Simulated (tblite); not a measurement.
Run report: C₃H₅NOSi, geometry relaxation

The run: geometry relaxation of C₃H₅NOSi. Method and program: GFN2-xTB geometry optimisation, gas phase (tblite 0.8.0).

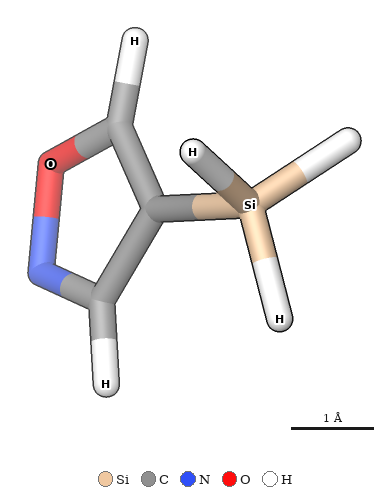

Fig. 1: The structure as given in the input (stick view, seen at a tilt). Bond lengths as drawn: C–C 1.37 to 1.42 Å, C–H 1.07 Å, C–N 1.30 Å, C–O 1.33 Å, C–Si 1.87 Å, H–Si 1.48 to 1.49 Å and N–O 1.35 Å.

## Summary

```csv
quantity,value
outcome,converged
total energy,−479.9094 eV
hardware,"1 CPU thread, shared host"
peak memory,0.74 GiB
```

## The input
```
{"job": {"xc": "GFN2-xTB", "basis": "xTB", "kind": "relax"}, "charge": 0, "multiplicity": 1}
Si    -1.737300     0.009300     0.026400
C      0.134300    -0.020600    -0.005900
C      1.040400     1.067100    -0.141800
N      2.278200     0.669500    -0.113800
O      2.259500    -0.674500     0.039100
C      0.989900    -1.081600     0.102900
H     -2.163600     1.365000    -0.398200
H     -2.237000    -1.027200    -0.911800
H     -2.188400    -0.277600     1.412200
H      0.809200     2.106700    -0.257400
H      0.820100    -2.133200     0.223300
```

The first line tells a small driver script what to run in tblite; the rest is the geometry in Å.

Run as:
```bash
OMP_NUM_THREADS=1 python <driver script> task.json out
```

## The program's output
```
step      E/eV     max force
  0    -479.89729    0.371
  1    -479.90302    0.266
  2    -479.90826    0.168
  3    -479.90870    0.129
  4    -479.90922    0.032
  5    -479.90925    0.017
  6    -479.90929    0.015
  7    -479.90931    0.013
  8    -479.90932    0.011
  9    -479.90933    0.011
 10    -479.90934    0.009
 11    -479.90935    0.006
 12    -479.90935    0.005
 13    -479.90935    0.006
 14    -479.90935    0.006
 15    -479.90936    0.007
 16    -479.90936    0.004
 17    -479.90936    0.002
```

## Trajectory as extended XYZ (Å, eV, eV/Å), 10 of the 12 frames kept, from step=0 to step=17
```
11
Properties=species:S:1:pos:R:3:forces:R:3 step=0 energy=-479.89729
Si   -1.7373    0.0093    0.0264   -0.2740   0.0050   0.0040
C     0.1343   -0.0206   -0.0059   -0.0090  -0.0030   0.0010
C     1.0404    1.0671   -0.1418   -0.0010  -0.0020   0.0030
N     2.2782    0.6695   -0.1138   -0.0030  -0.0070   0.0000
O     2.2595   -0.6745    0.0391    0.0000   0.0060  -0.0010
C     0.9899   -1.0816    0.1029   -0.0040   0.0020  -0.0020
H    -2.1636    1.3650   -0.3982    0.0840  -0.3380   0.1050
H    -2.2370   -1.0272   -0.9118    0.1080   0.2620   0.2400
H    -2.1884   -0.2776    1.4122    0.0950   0.0730  -0.3500
H     0.8092    2.1067   -0.2574    0.0020  -0.0060   0.0010
H     0.8201   -2.1332    0.2233    0.0020   0.0070  -0.0010
11
Properties=species:S:1:pos:R:3:forces:R:3 step=1 energy=-479.90302
Si   -1.7412    0.0093    0.0264   -0.0920   0.0020   0.0010
C     0.1341   -0.0206   -0.0059   -0.0700   0.0000   0.0020
C     1.0404    1.0670   -0.1417   -0.0090  -0.0060   0.0030
N     2.2782    0.6694   -0.1138   -0.0010  -0.0010   0.0000
O     2.2595   -0.6744    0.0390    0.0000   0.0010  -0.0010
C     0.9899   -1.0815    0.1029   -0.0100   0.0050  -0.0020
H    -2.1624    1.3601   -0.3967    0.0500  -0.2440   0.0760
H    -2.2354   -1.0235   -0.9083    0.0680   0.1890   0.1740
H    -2.1870   -0.2765    1.4072    0.0590   0.0540  -0.2540
H     0.8093    2.1066   -0.2574    0.0010  -0.0040   0.0010
H     0.8202   -2.1330    0.2233    0.0020   0.0040  -0.0010
11
Properties=species:S:1:pos:R:3:forces:R:3 step=3 energy=-479.90870
Si   -1.7440    0.0094    0.0265    0.1290  -0.0010  -0.0020
C     0.1317   -0.0208   -0.0058   -0.0030   0.0110   0.0000
C     1.0395    1.0664   -0.1415   -0.0160   0.0090   0.0000
N     2.2777    0.6694   -0.1138   -0.0240   0.0000   0.0010
O     2.2590   -0.6744    0.0390   -0.0280   0.0010  -0.0010
C     0.9887   -1.0808    0.1027   -0.0070  -0.0250   0.0020
H    -2.1602    1.3479   -0.3930   -0.0190  -0.0180   0.0050
H    -2.2323   -1.0140   -0.8996   -0.0150   0.0140   0.0150
H    -2.1844   -0.2738    1.3945   -0.0160   0.0060  -0.0200
H     0.8093    2.1064   -0.2573   -0.0010  -0.0090   0.0020
H     0.8203   -2.1328    0.2232   -0.0010   0.0130  -0.0020
11
Properties=species:S:1:pos:R:3:forces:R:3 step=6 energy=-479.90929
Si   -1.7379    0.0094    0.0264    0.0080   0.0010   0.0000
C     0.1331   -0.0206   -0.0058   -0.0100   0.0010   0.0000
C     1.0388    1.0669   -0.1415    0.0070   0.0010   0.0000
N     2.2765    0.6691   -0.1138    0.0130   0.0070  -0.0010
O     2.2577   -0.6744    0.0389    0.0150  -0.0030  -0.0010
C     0.9884   -1.0814    0.1027    0.0010  -0.0120   0.0010
H    -2.1615    1.3452   -0.3922   -0.0100  -0.0010  -0.0010
H    -2.2330   -1.0118   -0.8974   -0.0070   0.0000   0.0020
H    -2.1853   -0.2730    1.3915   -0.0080   0.0020  -0.0010
H     0.8088    2.1065   -0.2573   -0.0050   0.0020   0.0010
H     0.8197   -2.1330    0.2232   -0.0040   0.0020  -0.0010
11
Properties=species:S:1:pos:R:3:forces:R:3 step=7 energy=-479.90931
Si   -1.7375    0.0094    0.0263    0.0060   0.0010   0.0000
C     0.1336   -0.0206   -0.0058   -0.0110   0.0010   0.0000
C     1.0391    1.0672   -0.1415    0.0090  -0.0100   0.0010
N     2.2768    0.6691   -0.1138    0.0070   0.0090  -0.0010
O     2.2581   -0.6744    0.0389    0.0110  -0.0020   0.0000
C     0.9888   -1.0817    0.1027   -0.0010  -0.0040   0.0000
H    -2.1621    1.3450   -0.3922   -0.0080   0.0000  -0.0010
H    -2.2334   -1.0117   -0.8972   -0.0060  -0.0010   0.0010
H    -2.1857   -0.2729    1.3913   -0.0060   0.0010   0.0000
H     0.8084    2.1068   -0.2572   -0.0010  -0.0030   0.0020
H     0.8194   -2.1334    0.2232    0.0000   0.0090  -0.0020
11
Properties=species:S:1:pos:R:3:forces:R:3 step=9 energy=-479.90933
Si   -1.7370    0.0095    0.0263   -0.0040   0.0000   0.0000
C     0.1340   -0.0207   -0.0058    0.0030   0.0000   0.0000
C     1.0397    1.0672   -0.1414    0.0020  -0.0060   0.0010
N     2.2775    0.6694   -0.1138   -0.0010  -0.0020   0.0000
O     2.2588   -0.6746    0.0388   -0.0010   0.0020  -0.0010
C     0.9892   -1.0819    0.1027    0.0030   0.0080  -0.0020
H    -2.1631    1.3447   -0.3922   -0.0050  -0.0010  -0.0010
H    -2.2341   -1.0115   -0.8968   -0.0030   0.0000   0.0010
H    -2.1865   -0.2727    1.3909   -0.0030   0.0020   0.0000
H     0.8080    2.1068   -0.2571    0.0040  -0.0100   0.0020
H     0.8190   -2.1334    0.2232    0.0040   0.0070  -0.0020
11
Properties=species:S:1:pos:R:3:forces:R:3 step=10 energy=-479.90934
Si   -1.7369    0.0096    0.0263   -0.0060   0.0000   0.0000
C     0.1341   -0.0207   -0.0057    0.0070   0.0000   0.0000
C     1.0400    1.0670   -0.1413   -0.0030   0.0000   0.0000
N     2.2779    0.6695   -0.1138   -0.0020  -0.0070   0.0010
O     2.2592   -0.6746    0.0388   -0.0040   0.0020  -0.0010
C     0.9894   -1.0818    0.1026    0.0040   0.0080  -0.0010
H    -2.1636    1.3445   -0.3923   -0.0030  -0.0010  -0.0010
H    -2.2345   -1.0114   -0.8966   -0.0010   0.0000   0.0010
H    -2.1869   -0.2726    1.3908   -0.0020   0.0020   0.0000
H     0.8080    2.1065   -0.2570    0.0050  -0.0070   0.0020
H     0.8189   -2.1331    0.2231    0.0050   0.0030  -0.0010
11
Properties=species:S:1:pos:R:3:forces:R:3 step=13 energy=-479.90935
Si   -1.7371    0.0096    0.0263    0.0010   0.0000   0.0000
C     0.1343   -0.0207   -0.0057   -0.0030   0.0000   0.0000
C     1.0402    1.0668   -0.1412    0.0000   0.0010   0.0000
N     2.2781    0.6693   -0.1138    0.0000   0.0010   0.0000
O     2.2594   -0.6745    0.0387    0.0000  -0.0010   0.0000
C     0.9898   -1.0815    0.1025   -0.0020  -0.0030   0.0000
H    -2.1644    1.3443   -0.3924   -0.0020  -0.0010  -0.0010
H    -2.2349   -1.0114   -0.8964   -0.0010  -0.0010   0.0010
H    -2.1875   -0.2723    1.3907   -0.0010   0.0010   0.0000
H     0.8083    2.1060   -0.2568    0.0030   0.0050   0.0010
H     0.8193   -2.1327    0.2229    0.0040  -0.0030  -0.0010
11
Properties=species:S:1:pos:R:3:forces:R:3 step=15 energy=-479.90936
Si   -1.7373    0.0096    0.0263    0.0030   0.0000   0.0000
C     0.1343   -0.0206   -0.0057   -0.0060   0.0000   0.0000
C     1.0403    1.0669   -0.1411    0.0020  -0.0010   0.0010
N     2.2781    0.6691   -0.1137    0.0030   0.0060  -0.0010
O     2.2594   -0.6746    0.0386    0.0020  -0.0010   0.0000
C     0.9898   -1.0815    0.1024   -0.0040  -0.0050   0.0000
H    -2.1651    1.3441   -0.3926   -0.0010   0.0000  -0.0010
H    -2.2353   -1.0115   -0.8961    0.0000  -0.0010   0.0000
H    -2.1880   -0.2720    1.3907    0.0000   0.0010   0.0010
H     0.8091    2.1062   -0.2565    0.0010   0.0030   0.0010
H     0.8200   -2.1328    0.2227    0.0000  -0.0020  -0.0010
11
Properties=species:S:1:pos:R:3:forces:R:3 step=17 energy=-479.90936
Si   -1.7373    0.0096    0.0263    0.0000   0.0000   0.0000
C     0.1343   -0.0206   -0.0057    0.0000   0.0000   0.0000
C     1.0405    1.0669   -0.1410    0.0000   0.0000   0.0010
N     2.2782    0.6692   -0.1137    0.0000   0.0010   0.0000
O     2.2594   -0.6747    0.0385    0.0000   0.0010   0.0000
C     0.9898   -1.0816    0.1023    0.0000   0.0000  -0.0010
H    -2.1656    1.3439   -0.3928    0.0000   0.0000  -0.0010
H    -2.2355   -1.0116   -0.8959    0.0010  -0.0010   0.0010
H    -2.1883   -0.2717    1.3906    0.0000   0.0010   0.0000
H     0.8095    2.1065   -0.2563    0.0000  -0.0010   0.0010
H     0.8205   -2.1330    0.2226   -0.0020   0.0000  -0.0010
```

Time and hardware: the GFN2-xTB geometry optimisation behind this (11 atoms in its input) needed 0.15 s of wall time on one thread of AMD EPYC 7571. The machine was shared, so the time is rough.
